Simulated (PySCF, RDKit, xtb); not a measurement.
# CH2ClSi: a search for the lowest isomer, part 3 of 3

Task: start from the formula CH2ClSi (odd number of electrons), draw up candidate structures, narrow them down in stages, and characterise the one that lies lowest at 298.15 K.

xtb, the unnamed code and PySCF; isolated molecules. The steps go on from the part before.

## (10) c416 at MP2/def2-TZVPP

input.xyz reads:

```xyz
5

C      0.181025     0.365872     0.767090
Cl     0.819249    -2.169057    -0.776646
Si     0.043312    -0.196038    -1.005739
H      0.258915    -0.294957     1.632348
H      0.034617     1.416473     1.028846
```

job.py reads:

```python
from pyscf import gto, scf, mp

molecule = gto.M(
    atom='input.xyz',
    verbose=3,
    spin=1,
    max_memory=3720,
    basis='def2-tzvpp',
)

calc0 = scf.UHF(molecule)
calc0.conv_tol = 1e-09
calc0.max_cycle = 100
calc0.kernel()
if not calc0.converged:
    calc0 = calc0.newton().run(calc0.mo_coeff, calc0.mo_occ)
for _ in range(3):
    mo, _, stable, _ = calc0.stability(return_status=True)
    if stable:
        break
    calc0.kernel(calc0.make_rdm1(mo, calc0.mo_occ))

pt = mp.MP2(calc0, frozen=11).run()
energy = pt.e_tot
print(f'total energy: {energy:.8f} hartree')
```

On the command line:

```bash
OMP_NUM_THREADS=2 python job.py
```

Log:

```text
WARN: HOMO -0.179267598783561 >= LUMO -0.179267598783561

converged SCF energy = -787.47557486304  <S^2> = 0.97761508  2S+1 = 2.2159558
<class 'pyscf.scf.uhf.UHF'> wavefunction is stable in the internal stability analysis
E(UMP2) = -787.89391906735  E_corr = -0.418344204309576
E(SCS-UMP2) = -787.893298192542  E_corr = -0.417723329501936
total energy: -787.89391907 hartree
```

Run time: 23 s. Hardware: 2 threads of Intel Xeon Platinum 8259CL at 2.50GHz (Skylake/Cascade Lake), shared host; peak memory 0.62 GiB.

## (11) c353 at CCSD(T)/def2-SVP

calc.py reads:

```python
from pyscf import gto, cc

system = gto.M(
    atom='''
C        0.245081       0.238576       0.764755
Cl      -0.352847       0.638122      -0.932108
Si       0.996144      -1.505217       1.017072
H       -0.611562       0.389110       1.434510
H        0.978560       1.013999       1.021286
''',
    verbose=3,
    charge=0,
    max_memory=3720,
    spin=1,
    basis='def2-svp',
)

mf = system.UHF()
mf.conv_tol = 1e-09
mf.max_cycle = 100
mf.kernel()
if not mf.converged:
    mf = mf.newton().run(mf.mo_coeff, mf.mo_occ)
for _ in range(3):
    mo, _, stable, _ = mf.stability(return_status=True)
    if stable:
        break
    mf.kernel(mf.make_rdm1(mo, mf.mo_occ))

mycc = cc.CCSD(mf, frozen=11)
mycc.kernel()
e_t = mycc.ccsd_t()
energy = mycc.e_tot + e_t
print('E = %.10f Eh' % energy)
```

On the command line:

```bash
OMP_NUM_THREADS=2 python calc.py
```

Log:

```text
WARN: HOMO -0.0657141476397411 >= LUMO -0.0657141476397411

converged SCF energy = -787.116250270634  <S^2> = 0.76743185  2S+1 = 2.0173565
<class 'pyscf.scf.uhf.UHF'> wavefunction is stable in the internal stability analysis
E(UCCSD) = -787.4891725251863  E_corr = -0.3729222545522743
UCCSD(T) correction = -0.0104030985907446
E = -787.4995756238 Eh
```

Run time: 9.3 s. Hardware: 2 threads of Intel Xeon Platinum 8259CL at 2.50GHz (Skylake/Cascade Lake), shared host; peak memory 0.37 GiB.

The reference is strongly spin-contaminated for c021 (⟨S²⟩ 1.26), so the correlated energies there are unreliable.

## (12) Putting it together

Energies in kcal/mol from c416; G adds the thermal terms to the CCSD(T)/def2-SVP energy. The columns left of the relaxed level are at the tight-binding geometries.

| label | SMILES | spin | GFN2-xTB | HF/STO-3G | r2SCAN-D4/def2-SVP | B3LYP/6-31G* | HF/def2-SVP | MP2/def2-SVP | CCSD(T)/def2-SVP | G | share at equilibrium | T1 |
| --- | --- | --- | --- | --- | --- | --- | --- | --- | --- | --- | --- | --- |
| c416 | [CH2][Si][Cl] ‡ | doublet | 0.0 | 0.0 | 0.0 | 0.0 | 0.0 | 0.0 | 0.0 | 0.0 | 100.0 % | 0.039 |
| c353 | [Si]CCl | doublet | 19.0 | 25.9 | 29.1 | 26.4 | 33.3 | 23.4 | 25.9 | 27.1 | < 0.1 % | 0.013 |
| c021 | [CH]=[SiH]Cl | doublet | 13.9 | 66.1 | 37.0 | 49.4 | 38.4 | 42.4 | 37.9 | 35.6 | < 0.1 % | 0.052 |

‡ marks the bonded skeleton alone, with all bonds drawn single: no Lewis structure was assigned that passes a check against the bond lengths.

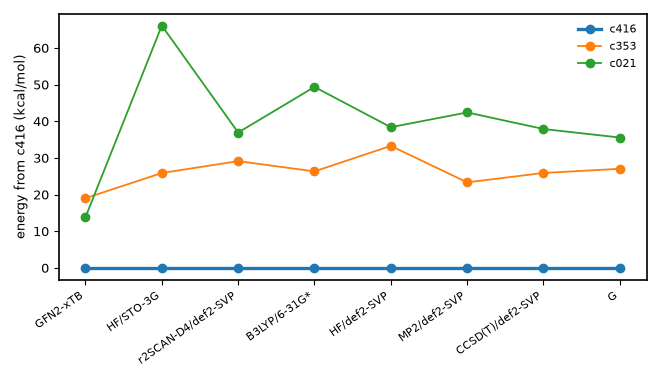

The finalists at each level, measured from c416.

Lowest found: c416, `[CH2][Si][Cl]` ‡, a doublet. Bond lengths: C1–Si3 1.865 Å, Cl2–Si3 2.132 Å, C1–H4 1.092 Å, C1–H5 1.093 Å. Angles: C1–Si3–Cl2 98.6°, Si3–C1–H4 125.2°, Si3–C1–H5 120.5°, H4–C1–H5 113.7°.

```xyz
5

C     0.1810    0.3659    0.7671
Cl    0.8192   -2.1691   -0.7766
Si    0.0433   -0.1960   -1.0057
H     0.2589   -0.2950    1.6323
H     0.0346    1.4165    1.0288
```

‡ marks the bonded skeleton alone, with all bonds drawn single: no Lewis structure was assigned that passes a check against the bond lengths.

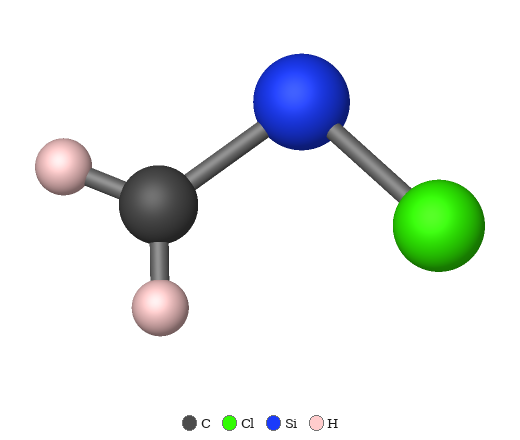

The lowest structure found, seen from a chosen angle (carbon dark grey, chlorine green, silicon blue, hydrogen pink).

## (13) Density, orbitals and dipole (PBE0/def2-TZVPD)

run.py reads:

```python
import pyscf.grad
from pyscf import gto, dft

mol = gto.M(
    atom='''
C    0.181025   0.365872   0.767090
Cl   0.819249  -2.169057  -0.776646
Si   0.043312  -0.196038  -1.005739
H    0.258915  -0.294957   1.632348
H    0.034617   1.416473   1.028846
''',
    verbose=3,
    max_memory=3720,
    spin=1,
    basis='def2-tzvpd',
)

calc0 = dft.UKS(mol, xc='pbe0')
calc0 = calc0.density_fit(auxbasis='def2-universal-jkfit')
calc0.max_cycle = 100
calc0.conv_tol = 1e-09
calc0.grids.level = 3
calc0.kernel()
if not calc0.converged:
    calc0 = calc0.newton().run(calc0.mo_coeff, calc0.mo_occ)
for _ in range(3):
    mo, _, stable, _ = calc0.stability(return_status=True)
    if stable:
        break
    calc0.kernel(calc0.make_rdm1(mo, calc0.mo_occ))

e_tot = calc0.e_tot
print('Final energy', e_tot)
grad = calc0.Gradients().kernel()
calc0.analyze()
```

On the command line:

```bash
OMP_NUM_THREADS=2 python run.py
```

Log:

```text
WARN: HOMO -0.234590740453844 >= LUMO -0.234590740453844

converged SCF energy = -788.66728061451  <S^2> = 0.77764464  2S+1 = 2.0274562
<class 'pyscf.df.df_jk.DFUKS'> wavefunction is stable in the internal stability analysis
Final energy -788.6672806145098
--------------- DFUKS gradients ---------------
         x                y                z
0 C     0.0001719492     0.0007530629     0.0034405686
1 Cl     0.0034083953    -0.0090954023     0.0009323263
2 Si    -0.0037199136     0.0071889328    -0.0073436428
3 H     0.0003915445    -0.0003451185     0.0020582384
4 H    -0.0002424063     0.0014888465     0.0009222222
----------------------------------------------
**** MO energy ****
                             alpha | beta                alpha | beta
MO #1   energy= -101.694983260177  | -101.694606934439  occ= 1 | 1
MO #2   energy= -66.2942853871241  | -66.2938913684986  occ= 1 | 1
MO #3   energy= -10.2670773507638  | -10.2550883376234  occ= 1 | 1
MO #4   energy= -9.52141105444667  | -9.52107415635025  occ= 1 | 1
MO #5   energy= -7.25246882088432  | -7.25206885545212  occ= 1 | 1
MO #6   energy= -7.24992063354006  | -7.24889254661934  occ= 1 | 1
MO #7   energy= -7.24767847702993  | -7.24751502587341  occ= 1 | 1
MO #8   energy= -5.36779780265891  | -5.36727309995082  occ= 1 | 1
MO #9   energy= -3.70495240762205  | -3.70307886099649  occ= 1 | 1
MO #10  energy= -3.70087191084399  | -3.70068242378375  occ= 1 | 1
MO #11  energy= -3.69602539456613  | -3.69602145959749  occ= 1 | 1
MO #12  energy= -0.83873241305098  | -0.836214722828217 occ= 1 | 1
MO #13  energy= -0.729594070101449 | -0.69101406531993  occ= 1 | 1
MO #14  energy= -0.5082204077714   | -0.500056730562701 occ= 1 | 1
MO #15  energy= -0.460616332283212 | -0.451704073186907 occ= 1 | 1
MO #16  energy= -0.392579546019928 | -0.385313787401483 occ= 1 | 1
MO #17  energy= -0.356423813412106 | -0.348209892572788 occ= 1 | 1
MO #18  energy= -0.341250870324922 | -0.339243332088628 occ= 1 | 1
MO #19  energy= -0.29199574958033  | -0.255973643981864 occ= 1 | 1
MO #20  energy= -0.261188293695461 | -0.145723093292609 occ= 1 | 0
MO #21  energy= -0.076375872367187 | -0.0422285543733096 occ= 0 | 0
MO #22  energy= -0.00508238159109416 | -0.000431449250935776 occ= 0 | 0
MO #23  energy= 0.0114304054686685 | 0.0172872233555122 occ= 0 | 0
MO #24  energy= 0.0328815303073949 | 0.0351643679918186 occ= 0 | 0
MO #25  energy= 0.05233512824336   | 0.0548555192230226 occ= 0 | 0
MO #26  energy= 0.0571003248750646 | 0.0586813211747355 occ= 0 | 0
MO #27  energy= 0.0639853673336138 | 0.0676032685988473 occ= 0 | 0
[... 104 lines of this table left out ...]
MO #132 energy= 3.47127216982112   | 3.47693152695597   occ= 0 | 0
MO #133 energy= 3.54639994608741   | 3.5795763866254    occ= 0 | 0
MO #134 energy= 4.25549557658005   | 4.26972930186533   occ= 0 | 0
MO #135 energy= 4.45517358555325   | 4.47311039063052   occ= 0 | 0
MO #136 energy= 6.08060580783559   | 6.08505600706004   occ= 0 | 0
MO #137 energy= 6.35228799111357   | 6.35332388487441   occ= 0 | 0
MO #138 energy= 6.54211005910816   | 6.54375231321282   occ= 0 | 0
MO #139 energy= 10.4931804403209   | 10.4949552090858   occ= 0 | 0
MO #140 energy= 10.8425322826266   | 10.8440473397667   occ= 0 | 0
MO #141 energy= 10.9450801364629   | 10.945353595734    occ= 0 | 0
MO #142 energy= 11.2440948168914   | 11.2448119383156   occ= 0 | 0
MO #143 energy= 22.1914608666272   | 22.2049941545473   occ= 0 | 0
MO #144 energy= 25.2052841175148   | 25.2058884018332   occ= 0 | 0

To work with the spin densities directly, `use mulliken_meta_spin()` only printing them here.

 ** Mulliken spin pop alpha/beta on meta-lowdin orthogonal AOs **
 ** Mulliken Spin Density (per atom)  **
spin density of  0 C =      0.85814
spin density of  1 Cl =      0.04038
spin density of  2 Si =      0.14117
spin density of  3 H =     -0.01839
spin density of  4 H =     -0.02130
 ** Mulliken pop alpha/beta on meta-lowdin orthogonal AOs **
 ** Mulliken atomic charges   ( Nelec_alpha | Nelec_beta ) **
charge of  0C =     -0.41512  (     3.63663      2.77849 )
charge of  1Cl =     -0.29357  (     8.66697      8.62660 )
charge of  2Si =      0.42726  (     6.85695      6.71579 )
charge of  3H =      0.14190  (     0.41985      0.43824 )
charge of  4H =      0.13952  (     0.41959      0.44089 )
Dipole moment(X, Y, Z, Debye): -0.36149,  1.71865,  1.31988
```

It took 90 s on 2 threads of Intel Xeon Platinum 8259CL at 2.50GHz (Skylake/Cascade Lake), shared host; peak memory 1.3 GiB.

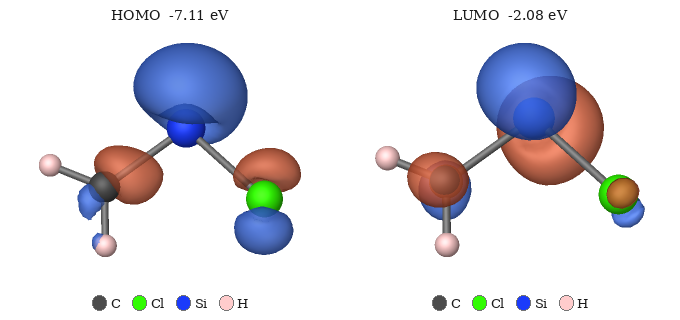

Frontier orbitals of this run (spin up), surfaces at ±0.2 Å^-3/2.

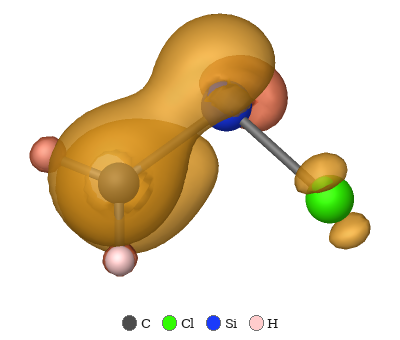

Spin density, surfaces at ±0.03 e/Å³.

## (14) Electronic excitations (TD-B3LYP/def2-SVPD)

input.xyz is that of step 10.

run.py reads:

```python
# C=[Si]Cl
from pyscf import gto, dft, tdscf

system = gto.M(
    atom='input.xyz',
    max_memory=3720,
    verbose=3,
    charge=0,
    basis='def2-svpd',
    spin=1,
)

mf = dft.UKS(system, xc='b3lyp')
mf = mf.density_fit(auxbasis='def2-universal-jkfit')
mf.max_cycle = 100
mf.grids.level = 2
mf.kernel()
if not mf.converged:
    mf = mf.newton().run(mf.mo_coeff, mf.mo_occ)

e_tot = mf.e_tot
print('Final energy', e_tot)

td = tdscf.TDA(mf)
td.nstates = 5
td.kernel()
td.analyze()
roots = td.e * 27.211386
osc = td.oscillator_strength()
print('state   eV      nm      f')
for i, (w, f) in enumerate(zip(roots, osc), 1):
    print('%3d %9.4f %8.1f %9.5f' % (i, w, 1239.842 / w, f))
```

On the command line:

```bash
OMP_NUM_THREADS=2 python run.py
```

Log:

```text
WARN: HOMO -0.235208268754893 >= LUMO -0.235208268754894

converged SCF energy = -788.732353495625  <S^2> = 0.76588594  2S+1 = 2.0158233
Final energy -788.7323534956255
Excitation energies (eV)
[1.00710121 2.91554465 3.45333474 3.86580659 4.24074079]

** Excitation energies and oscillator strengths **
state   eV      nm      f
  1    1.0071   1231.1   0.00261
  2    2.9155    425.3   0.00277
  3    3.4533    359.0   0.00124
  4    3.8658    320.7   0.01115
  5    4.2407    292.4   0.03414
```

It took 38 s on 2 threads of Intel Xeon Platinum 8259CL at 2.50GHz (Skylake/Cascade Lake), shared host; peak memory 0.38 GiB.

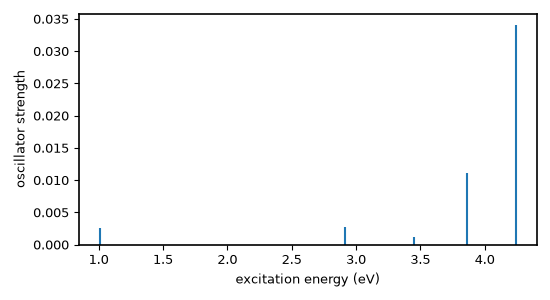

Vertical excitations as sticks.

The roots found:

| excited state | energy (eV) | strength |
| --- | --- | --- |
| 1 | 1.007 | 0.0026 |
| 2 | 2.916 | 0.0028 |
| 3 | 3.453 | 0.0012 |
| 4 | 3.866 | 0.0112 |
| 5 | 4.241 | 0.0341 |

## (15) The cation at the same geometry (PBE0/def2-TZVPD)

mol.xyz reads:

```xyz
5

C      0.181025     0.365872     0.767090
Cl     0.819249    -2.169057    -0.776646
Si     0.043312    -0.196038    -1.005739
H      0.258915    -0.294957     1.632348
H      0.034617     1.416473     1.028846
```

job.py reads:

```python
from pyscf import gto, dft

molecule = gto.Mole()
molecule.atom = 'mol.xyz'
molecule.charge = 1
molecule.max_memory = 3720
molecule.basis = 'def2-tzvpd'
molecule.verbose = 3
molecule.spin = 0
molecule.build()

ks = dft.RKS(molecule)
ks.xc = 'pbe0'
ks = ks.density_fit(auxbasis='def2-universal-jkfit')
ks.conv_tol = 1e-09
ks.grids.level = 3
ks.max_cycle = 100
ks.kernel()
if not ks.converged:
    ks = ks.newton().run(ks.mo_coeff, ks.mo_occ)

e_tot = ks.e_tot
print('E(%s) = %.9f' % ('PBE0', e_tot))
```

On the command line:

```bash
OMP_NUM_THREADS=2 python job.py
```

Log:

```text
converged SCF energy = -788.306211593376
E(PBE0) = -788.306211593
```

It took 7.5 s on 2 threads of Intel Xeon Platinum 8259CL at 2.50GHz (Skylake/Cascade Lake), shared host; peak memory 0.54 GiB.

## (16) The anion at the same geometry (PBE0/def2-TZVPD)

mol.xyz is that of step 15.

job.py reads:

```python
from pyscf import gto, dft

mol = gto.Mole()
mol.atom = 'mol.xyz'
mol.basis = 'def2-tzvpd'
mol.max_memory = 3720
mol.charge = -1
mol.spin = 0
mol.verbose = 3
mol.build()

mf = dft.RKS(mol)
mf.xc = 'pbe0'
mf = mf.density_fit(auxbasis='def2-universal-jkfit')
mf.conv_tol = 1e-09
mf.max_cycle = 100
mf.grids.level = 3
mf.kernel()
if not mf.converged:
    mf = mf.newton().run(mf.mo_coeff, mf.mo_occ)

etot = mf.e_tot
print('E = %.10f Eh' % etot)
```

On the command line:

```bash
OMP_NUM_THREADS=2 python job.py
```

Log:

```text
converged SCF energy = -788.748192001789
E = -788.7481920018 Eh
```

Wall time 7.5 s (2 threads of Intel Xeon Platinum 8259CL at 2.50GHz (Skylake/Cascade Lake), shared host); peak memory 0.54 GiB.

## (17) The quartet at the same geometry (PBE0/def2-TZVPD)

mol.xyz, as its differences from that of step 16:

```diff
@@ -1,3 +1,3 @@
 5
-
+CH2ClSi
 C      0.181025     0.365872     0.767090
```

calc.py reads:

```python
from pyscf import gto, dft

mol = gto.M(
    atom='mol.xyz',
    max_memory=3720,
    spin=3,
    charge=0,
    basis='def2-tzvpd',
    verbose=3,
)

myscf = dft.UKS(mol)
myscf.xc = 'pbe0'
myscf = myscf.density_fit(auxbasis='def2-universal-jkfit')
myscf.max_cycle = 100
myscf.grids.level = 3
myscf.conv_tol = 1e-09
myscf.kernel()
if not myscf.converged:
    myscf = myscf.newton().run(myscf.mo_coeff, myscf.mo_occ)
for _ in range(3):
    mo, _, stable, _ = myscf.stability(return_status=True)
    if stable:
        break
    myscf.kernel(myscf.make_rdm1(mo, myscf.mo_occ))

e_tot = myscf.e_tot
print('E(%s) = %.9f' % ('PBE0', e_tot))
```

On the command line:

```bash
OMP_NUM_THREADS=2 python calc.py
```

Log:

```text
WARN: HOMO -0.0846861728418205 >= LUMO -0.249536147755053

WARN: HOMO -0.182991333001929 >= LUMO -0.188251319982555

WARN: HOMO -0.166601588875171 >= LUMO -0.166237201713585

converged SCF energy = -788.583435882339  <S^2> = 3.7578775  2S+1 = 4.0039368
<class 'pyscf.df.df_jk.DFUKS'> wavefunction is stable in the internal stability analysis
E(PBE0) = -788.583435882
```

It took 68 s on 2 threads of Intel Xeon Platinum 8259CL at 2.50GHz (Skylake/Cascade Lake), shared host; peak memory 0.61 GiB.

## (18) Stability of the SCF solution (PBE0/def2-SVP)

calc.py reads:

```python
from pyscf import gto, dft

mol = gto.M(
    atom='''
C    0.181025   0.365872   0.767090
Cl   0.819249  -2.169057  -0.776646
Si   0.043312  -0.196038  -1.005739
H    0.258915  -0.294957   1.632348
H    0.034617   1.416473   1.028846
''',
    spin=1,
    basis='def2-svp',
    max_memory=3720,
    verbose=3,
)

calc0 = dft.UKS(mol)
calc0.xc = 'pbe0'
calc0 = calc0.density_fit(auxbasis='def2-universal-jkfit')
calc0.grids.level = 3
calc0.max_cycle = 100
calc0.kernel()
if not calc0.converged:
    calc0 = calc0.newton().run(calc0.mo_coeff, calc0.mo_occ)

energy = calc0.e_tot
print('E = %.10f Eh' % energy)
mo_i, mo_e, stable_i, stable_e = calc0.stability(internal=True, external=True, return_status=True)
print('stable: internal', stable_i, 'external', stable_e)
```

On the command line:

```bash
OMP_NUM_THREADS=2 python calc.py
```

Log:

```text
WARN: HOMO -0.234351535080583 >= LUMO -0.234351535080583

converged SCF energy = -788.361756715485  <S^2> = 0.77600182  2S+1 = 2.025835
E = -788.3617567155 Eh
<class 'pyscf.df.df_jk.DFUKS'> wavefunction is stable in the internal stability analysis
<class 'pyscf.df.df_jk.DFUKS'> wavefunction is stable in the real -> complex stability analysis
<class 'pyscf.df.df_jk.DFUKS'> wavefunction has an UHF/UKS -> GHF/GKS instability
stable: internal True external False
```

It took 30 s on 2 threads of Intel Xeon Platinum 8259CL at 2.50GHz (Skylake/Cascade Lake), shared host; peak memory 0.41 GiB.

The stability test raises a flag; for an open shell a flag towards a general spinor solution can be the free rotation of the spin.

## (19) Summary of results

The summary covers parts 1 to 3.

| quantity | value |
| --- | --- |
| lowest structure found | [CH2][Si][Cl] ‡, doublet |
| next finalist | [Si]CCl, doublet, 27.1 kcal/mol higher in G |
| share at equilibrium, among the finalists | 100.0 % |
| funnel | 18 starts, 6 minima at GFN2-xTB from these starts, 5 screening runs, 3 relaxed, 3 ranked |
| lowest excitation (TD-B3LYP/def2-SVPD) | 1.01 eV (f = 0.003) |
| strongest of the states computed, same level | 4.24 eV (f = 0.034) |

In words: The lowest structure found is `[CH2][Si][Cl]` ‡. The margin of 27.1 kcal/mol over the next finalist is beyond the usual error of the last level; it says nothing of structures that weren't ranked. GFN2-xTB, HF/STO-3G, r2SCAN-D4/def2-SVP, B3LYP/6-31G*, HF/def2-SVP and MP2/def2-SVP already put its bonding pattern lowest among the structures in one piece. A large T1 diagnostic among the finalists warns that one reference determinant may not suffice. It concerns: the finalist [CH]=[SiH]Cl (doublet). The stability test raises a flag; for an open shell a flag towards a general spinor solution can be the free rotation of the spin. Lowest found is not proven lowest: the search is finite, and each finalist counts with one conformer.

‡ marks the bonded skeleton alone, with all bonds drawn single: no Lewis structure was assigned that passes a check against the bond lengths.
